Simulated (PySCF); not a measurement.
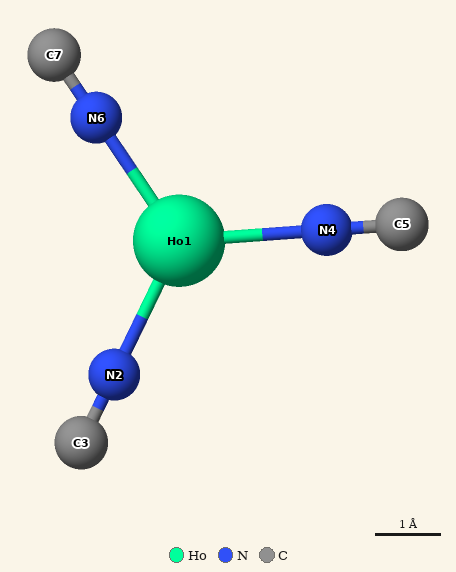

HoC₃N₃, before the relaxation. Style: ball-and-stick. Shown face on.

Computed with PySCF 2.14.0, RKS PBE0, Ho lcecp-1-SVP with ECP56, N def2-SVP, C def2-SVP; non-relativistic Hamiltonian with scalar-relativistic core potentials; density fitting.

Input
```
mol = gto.M(atom='''
Ho    -0.00000     0.00000     0.00000
N      2.32039     0.00001    -0.00000
C      3.50038     0.00002    -0.00000
N     -1.16020     2.00951    -0.00000
C     -1.75021     3.03141    -0.00000
N     -1.16018    -2.00952     0.00000
C     -1.75017    -3.03143     0.00000''',
    basis={'Ho': 'lcecp-1-SVP', 'N': 'def2-SVP', 'C': 'def2-SVP'},
    ecp={'Ho': 'lcecp-1-SVP'},
    charge=0, spin=0)
mf = dft.RKS(mol, xc='PBE0')
mf.grids.atom_grid = (50, 194)  # f atoms: at least (60, 302), unpruned
mf = mf.density_fit()  # Ho AutoAux, N def2-universal-JKFIT, C def2-universal-JKFIT
mf.conv_tol = 1e-08; mf.max_cycle = 55
mf.kernel(dm0)
# quasi-Newton relaxation in Cartesian coordinates to a largest gradient under 0.00045 Eh/bohr, steps kept in the point group
```

Launched with:
```bash
OMP_NUM_THREADS=2 python run.py
```

Q: Where does the relaxation end?

A: The energy falls by 0.393 eV in 4 geometry steps. The largest force component goes from 2.4 to 0.0025 eV/Å. The largest moves after the best rigid fit, 0.14 Å, are those of N2, N4 and N6. Largest moves by element: N 0.14 Å, C 0.13 Å. Ho stays in place. Some distances before and after: Ho1–N2 2.320 → 2.185 Å, N2–C3 1.180 → 1.187 Å.

The structure at the end:

```xyz
7

Ho    0.0000    0.0000    0.0000
N     2.1850    0.0000    0.0000
C     3.3720    0.0000    0.0000
N    -1.0925    1.8922    0.0000
C    -1.6860    2.9202    0.0000
N    -1.0925   -1.8922    0.0000
C    -1.6860   -2.9202    0.0000
```

After the run, drawn alike:

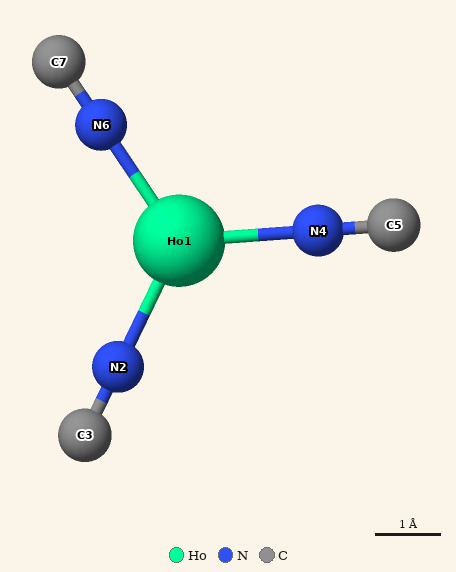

Run time: the PySCF run behind this (7 atoms in its input) took 24 s (wall time) on 2 threads of Arm Neoverse V2. The host was shared with other jobs.
